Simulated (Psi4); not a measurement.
# CH2I2 (diiodomethane) at TPSSh/def2-SVP (core potential)

What is the vertical singlet–triplet gap of CH2I2 (diiodomethane) at TPSSh/def2-SVP (core potential)? 

The calculation is run with Psi4 1.11.

7 further runs of the same task are left out: 4 that didn't finish, 3 set aside as unsound or not needed.

## 1. The molecule

The species is CH2I2 (5 atoms), meant as a singlet with charge 0. As SMILES, `ICI`. Geometry: relaxed at PBE0-D4/def2-TZVP.

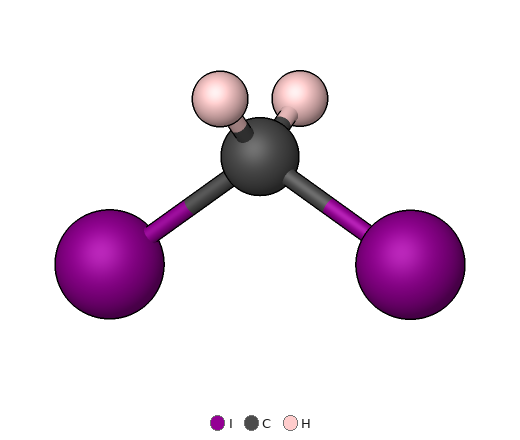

The structure, seen from a chosen angle (iodine purple, carbon dark grey, hydrogen pink).

## 2. A single-point energy at TPSSh/def2-SVP (core potential)

The input, job.in:

```
memory 1600 MB

molecule geom {
  I
  C 1 2.12218
  I 2 2.122274 1 115.23525
  H 2 1.083791 1 107.50754 3 -119.81979
  H 2 1.08378 4 111.66321 3 -117.6841
  units angstrom
  symmetry c1
  no_reorient
  no_com
}

set globals {
  basis                def2-SVP
  reference            rks
  puream               true
  e_convergence        1e-09
  d_convergence        1e-08
  scf_type             pk
  dft_radial_points    99
  dft_spherical_points 590
}

energy('tpssh')
```

The run is started by

```
$ psi4 job.in job.out -n 1
```

job.out:

```text
[...]
    !!!  WARNING: ECP capability is in beta. Please check occupations closely.  !!!
[...]
  Running in c1 symmetry.
[...]
  Nuclear repulsion =  193.142774273862130
[...]
  Multiplicity = 1
[...]
  Nalpha       = 29
  Nbeta        = 29
[...]
    Number of basis functions: 76
[...]
   @RKS iter   1:  -634.22445434530096   -5.32745e+00   8.90426e-03 DIIS/ADIIS
[...]
   @RKS iter  11:  -634.49095566506287   -1.02318e-12   3.04933e-09 DIIS
[...]
    Orbital Energies [Eh]
    ---------------------
    Doubly Occupied:
       1A    -10.219081     2A     -6.766486     3A     -6.766480
       4A     -4.807917     5A     -4.807910     6A     -4.791054
       7A     -4.791048     8A     -4.790597     9A     -4.790590
      10A     -1.880716    11A     -1.880577    12A     -1.875743
      13A     -1.875662    14A     -1.875328    15A     -1.875288
      16A     -1.861166    17A     -1.861165    18A     -1.861155
      19A     -1.861153    20A     -0.768828    21A     -0.677583
      22A     -0.609404    23A     -0.461094    24A     -0.395433
      25A     -0.370851    26A     -0.266451    27A     -0.259665
      28A     -0.254284    29A     -0.246325
[...]
  @RKS Final Energy:  -634.49095566506287
   => Energetics <=
    Nuclear Repulsion Energy =            193.1427742738621305
    One-Electron Energy =               -1473.1344415265702992
    Two-Electron Energy =                 691.1093783280969092
    DFT Exchange-Correlation Energy =     -45.6086667404516390
    Empirical Dispersion Energy =           0.0000000000000000
    VV10 Nonlocal Energy =                  0.0000000000000000
    Total Energy =                       -634.4909556650628701
[...]
 Multipole Moments:
 ------------------------------------------------------------------------------------
     Multipole            Electronic (a.u.)      Nuclear  (a.u.)        Total (a.u.)
 ------------------------------------------------------------------------------------
 L = 1.  Multiply by 2.5417464519 to convert [e a0] to [Debye]
 Dipole X            :          0.0000488           -0.0000583           -0.0000096
 Dipole Y            :        -10.1466149           10.5242009            0.3775859
 Dipole Z            :         -6.4346988            6.6740386            0.2393399
 Magnitude           :                                                    0.4470511
[...]
```

Run time: 59 s. Hardware: 1 thread of Intel Xeon at 2.50GHz (Skylake/Cascade Lake), shared host; peak memory 0.91 GiB.

## 3. The triplet: energy and forces at UTPSSh/def2-SVP (core potential)

The input, job.in:

```
memory 1600 mb

molecule system {
  0 3
  I     -1.22718815    -1.88708051     3.06967112
  C     -0.25171152     0.17139816    -0.23092453
  I      3.63564409     0.08503768    -1.21339314
  H     -0.76250449     2.12858751     0.09013994
  H     -1.30013157    -0.63702668    -1.79353906
  units bohr
  symmetry c1
  no_reorient
  no_com
}

set {
  basis def2-SVP
  reference uks
  puream true
  e_convergence 1e-09
  d_convergence 1e-08
  scf_type pk
  dft_radial_points 99
  dft_spherical_points 590
  maxiter 200
}

e_tot, wfn = gradient("tpssh", return_wfn=True)
oeprop(wfn, "QUADRUPOLE", "DIPOLE", "MULLIKEN_CHARGES", title="TPSSH")
```

The run is started by

```
$ psi4 job.in job.out -n 1
```

job.out, cut to the lines that bear on the results:

```text
[...]
  Running in c1 symmetry.
[...]
  Nuclear repulsion =  193.142789903653664
[...]
  Multiplicity = 3
[...]
  Nalpha       = 30
  Nbeta        = 28
[...]
    Number of basis functions: 76
[...]
   @UKS iter   1:  -634.01759106461805   -5.12944e+00   9.97500e-03 ADIIS/DIIS
[...]
   @UKS iter  19:  -634.35538364727131   -2.16005e-12   3.75518e-09 DIIS
[...]
   @S^2 Observed:                2.003677119E+00
[...]
  @UKS Final Energy:  -634.35538364727131
   => Energetics <=
    Nuclear Repulsion Energy =            193.1427899036536644
    One-Electron Energy =               -1472.6274399377193731
    Two-Electron Energy =                 690.7485814753374598
    DFT Exchange-Correlation Energy =     -45.6193150885430398
    Empirical Dispersion Energy =           0.0000000000000000
    VV10 Nonlocal Energy =                  0.0000000000000000
    Total Energy =                       -634.3553836472713101
[...]
  -Total Gradient:
     Atom            X                  Y                   Z
    ------   -----------------  -----------------  -----------------
       1        0.008449336216     0.029606575715    -0.045879894977
       2        0.034643667780    -0.025517728635     0.027565378797
       3       -0.054311528076     0.004164046567     0.009386752611
       4        0.004230164442    -0.011223190592    -0.000372037931
       5        0.006989641986     0.002969346024     0.009300831399
[...]
 Multipole Moments:
 ------------------------------------------------------------------------------------
     Multipole            Electronic (a.u.)      Nuclear  (a.u.)        Total (a.u.)
 ------------------------------------------------------------------------------------
 L = 1.  Multiply by 2.5417464519 to convert [e a0] to [Debye]
 Dipole X            :        -56.9337363           56.6384933           -0.2952430
 Dipole Y            :         42.7485347          -42.5311210            0.2174137
 Dipole Z            :        -43.5529481           43.3180032           -0.2349449
 Magnitude           :                                                    0.4354724
 L = 2.  Multiply by 1.3450342976 to convert [e a0^2] to [Debye ang]
 Quadrupole XX       :       -415.5053721          370.7493749          -44.7559971
 Quadrupole XY       :        -64.6735120           64.5705431           -0.1029689
[...]
  Mulliken Charges: (a.u.)
   Center  Symbol    Alpha    Beta     Spin     Total
[...]
```

Wall time 2.7 min (1 thread of Intel Xeon at 2.50GHz (Skylake/Cascade Lake), shared host); peak memory 0.9 GiB.

## 4. Results

At TPSSh/def2-SVP (core potential):

| quantity | value |
| --- | --- |
| singlet: total energy | -634.49096 Eh |
| singlet: dipole moment | 1.14 D |
| singlet: HOMO energy | -6.70 eV |
| singlet: LUMO energy | -2.17 eV |
| singlet: HOMO–LUMO gap | 4.53 eV |
| triplet: total energy | -634.35538 Eh |
| triplet: dipole moment | 1.11 D |
| triplet: HOMO energy (highest over α and β) | -3.17 eV |
| triplet: ⟨S²⟩ | 2.004 |
| triplet: largest force on an atom | 2.842 eV/Å |
| vertical energy of the triplet above the singlet | 3.689 eV |

In words: At this shape the triplet lies 3.69 eV (85 kcal/mol) above the singlet. Mulliken charges (triplet) run from -0.33 on C2 to +0.11 on H4.
